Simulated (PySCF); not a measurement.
## Excited-state calculation, with input and output: CH₇FGeSi

System: CH₇FGeSi.
Method: TDA LC-wPBE/def2-SVP, vertical, gas phase, core orbitals frozen in the response (PySCF 2.14.0).

The geometry comes from this level: GFN2-xTB. It belongs to a series of runs on one base structure; here: LC-wPBE/def2-SVP; 6 states, TDA; damp 0.3; conv 1e-08.

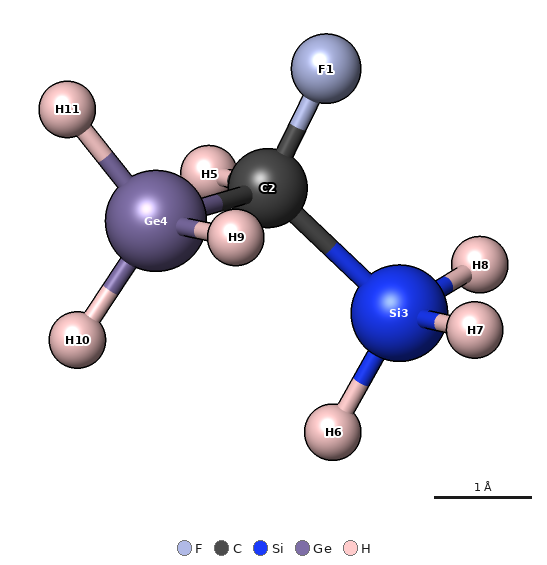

Fig. 1: The structure as given in the input (ball-and-stick view, seen at a tilt; atoms are numbered from 1 in the order of the input). Sticks mark near contacts. Bond lengths as drawn: C–F 1.40 Å, C–Ge 1.98 Å, C–H 1.09 Å, C–Si 1.91 Å, Ge–H 1.49 to 1.50 Å and H–Si 1.46 Å.

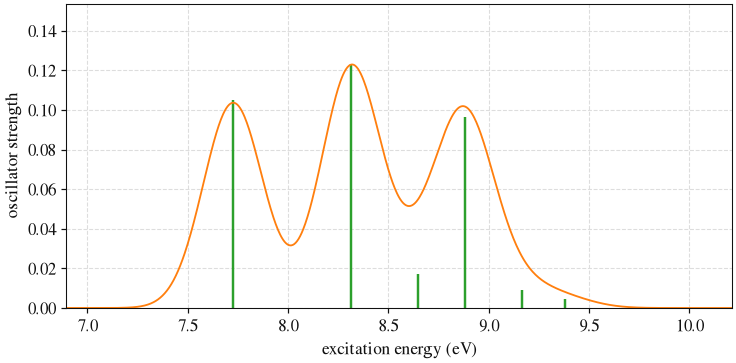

Fig. 2: Computed excitations as sticks (degenerate states added up, dark ones marked on the axis), with a Gaussian envelope of 0.35 eV full width at half maximum, scaled to the tallest. Of the 6 states the lowest lies at 7.73 eV (f = 0.105); the strongest line is at 8.31 eV, or 149 nm (f = 0.123).

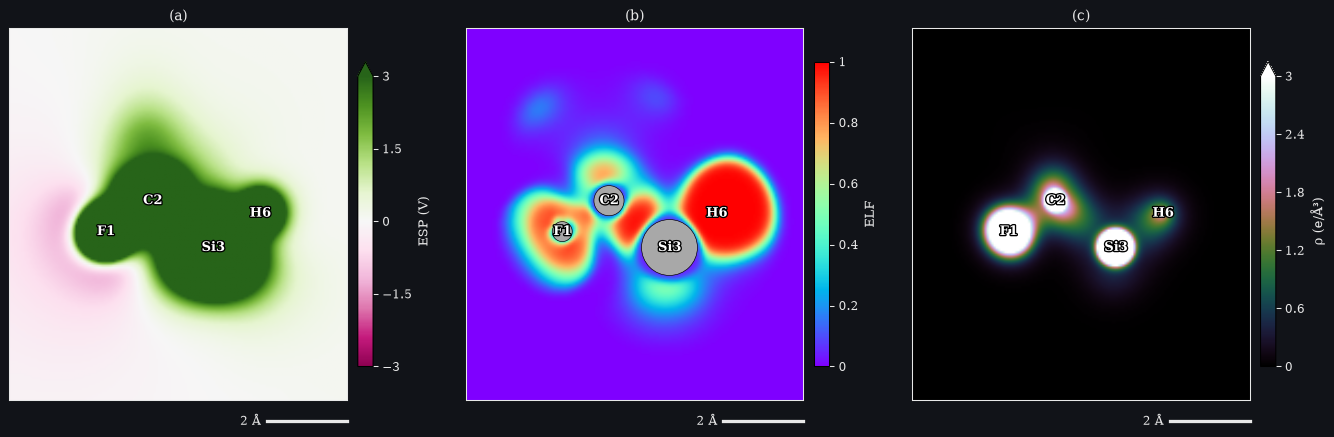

Fig. 3: (a) molecular electrostatic potential; (b) electron localisation function; (c) total electron density on the plane of atoms F1, C2 and Si3. Grey discs, where drawn, cover atomic cores. The section cuts through F, C, Si and H sites. Si–H (1.46 Å): ρ at the midpoint is about 0.79 e/Å³; the ELF climbs to about 1 towards the hydrogen, as it does in any bond to H.

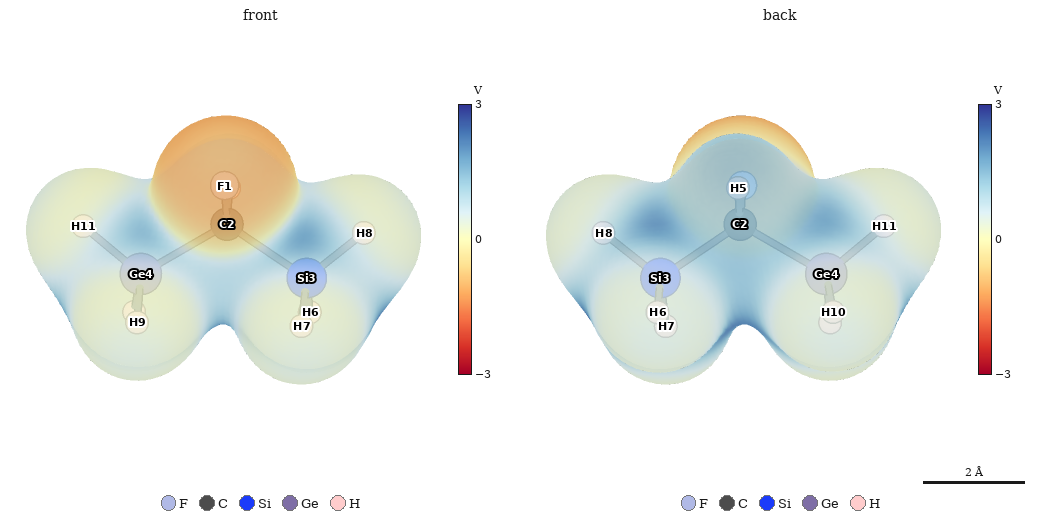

Fig. 4: The molecular electrostatic potential painted on the density surface at 0.004 e/bohr³, seen at a tilt and from behind; red is negative and blue positive. A positive charge is drawn to the negative regions and a negative charge to the positive ones. Its dipole moment is 1.47 D.

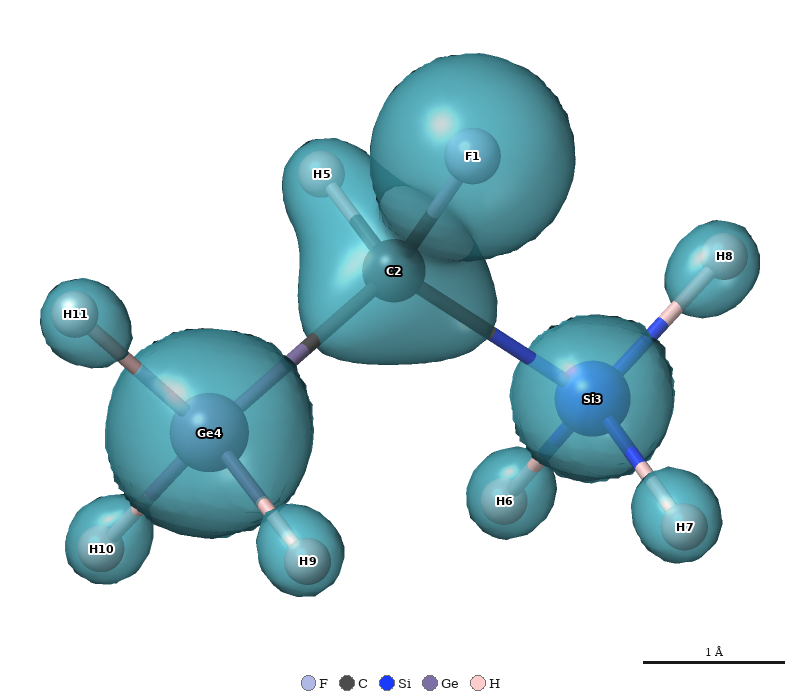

Fig. 5: Isosurface of the total electron density at 1 e/Å³ (cyan), seen at a tilt. At this value the surface falls into nine separate pieces. It is pinched off along the C–Si (1.91 Å) and C–Ge (1.98 Å) contacts. On the grid the lowest density along these lines, outside the cores, is 1.5 e/Å³ (C–F, 1.40 Å), 0.76 e/Å³ (C–Si, 1.91 Å), 0.86 e/Å³ (C–Ge, 1.98 Å) and 1.9 e/Å³ (C–H, 1.09 Å).

The input and output of the run follow.

Input file:
```
{"job": {"kind": "uv", "xc": "LC-wPBE", "basis": "def2-SVP", "nstates": 6, "ntriplets": 0, "tda": true, "scf": {"damp": 0.3, "conv": 1e-08}}, "charge": 0, "multiplicity": 1}
F      0.044116    -1.805453     0.607459
C      0.031607    -0.706461    -0.263097
Si    -1.675541     0.152854    -0.145158
Ge     1.596385     0.394487     0.248275
H      0.179215    -1.129778    -1.261522
H     -1.674827     1.205307    -1.163600
H     -1.822799     0.710614     1.198828
H     -2.698828    -0.857189    -0.409792
H      1.413669     0.946717     1.623427
H      1.776042     1.533204    -0.704477
H      2.836385    -0.441632     0.243694
```

The first line tells a small driver script what to run in PySCF; the rest is the geometry in Å.

Launch command:
```bash
OMP_NUM_THREADS=1 python <driver script> task.json out
```

The program's output:
```
damping 0.30 in the first 6 cycles
final grid: 85384 points
cycle   1  E = -2507.6419166868  dE = -5.665e-01  |g| = 6.446e-01  |ddm| = 3.019e+00
cycle   2  E = -2507.7001965394  dE = -5.828e-02  |g| = 3.055e-01  |ddm| = 5.961e-01
cycle   3  E = -2507.7121419629  dE = -1.195e-02  |g| = 1.380e-01  |ddm| = 2.621e-01
cycle   4  E = -2507.7147920468  dE = -2.650e-03  |g| = 6.508e-02  |ddm| = 1.273e-01
cycle   5  E = -2507.7153844431  dE = -5.924e-04  |g| = 2.987e-02  |ddm| = 6.056e-02
cycle   6  E = -2507.7153951333  dE = -1.069e-05  |g| = 3.190e-02  |ddm| = 4.189e-02
cycle   7  E = -2507.7153713707  dE =  2.376e-05  |g| = 3.470e-02  |ddm| = 3.947e-02
cycle   8  E = -2507.7155532566  dE = -1.819e-04  |g| = 6.186e-04  |ddm| = 2.038e-02
cycle   9  E = -2507.7155534159  dE = -1.594e-07  |g| = 4.617e-04  |ddm| = 1.852e-03
cycle  10  E = -2507.7155534426  dE = -2.664e-08  |g| = 2.717e-05  |ddm| = 6.856e-04
cycle  11  E = -2507.7155534433  dE = -7.062e-10  |g| = 5.080e-06  |ddm| = 1.389e-04
converged SCF energy = -2507.7155534433

Static polarisability (au): isotropic 61.130, principal 55.932 56.602 70.855

Singlet excitations
state   eV       nm        f      main configurations
  1   7.7261    160.5   0.10489   H->L+1 0.46, H->L 0.31, H->L+2 0.12
  2   8.3145    149.1   0.12295   H->L 0.61, H->L+1 0.33
  3   8.6490    143.4   0.01741   H-1->L+1 0.50, H-1->L 0.30
  4   8.8807    139.6   0.09632   H->L+2 0.69, H->L+1 0.13
  5   9.1671    135.2   0.00923   H-1->L 0.53, H-1->L+1 0.29
  6   9.3786    132.2   0.00454   H->L+3 0.66, H->L+4 0.22
```

Results in brief:

| quantity | value |
| --- | --- |
| outcome | converged |
| total energy | −2507.715553 hartree |
| HOMO | −10.67 eV |
| LUMO | 2.77 eV |
| dipole moment | 1.47 D |
| mean polarisability | 61.13 a.u. |
| lowest excitation | 7.73 eV |
| hardware | 1 CPU thread, shared host |
| wall time | 22 s |
| peak memory | 0.54 GiB |

Remarks:

Settings noted for this run: LC-wPBE/def2-SVP; 6 states, TDA; damp 0.3; conv 1e-08. Spin–orbit coupling is left out, which matters for the heavy atoms.

Hardware: one thread of Intel Xeon Platinum 8259CL. The machine was shared with other jobs.
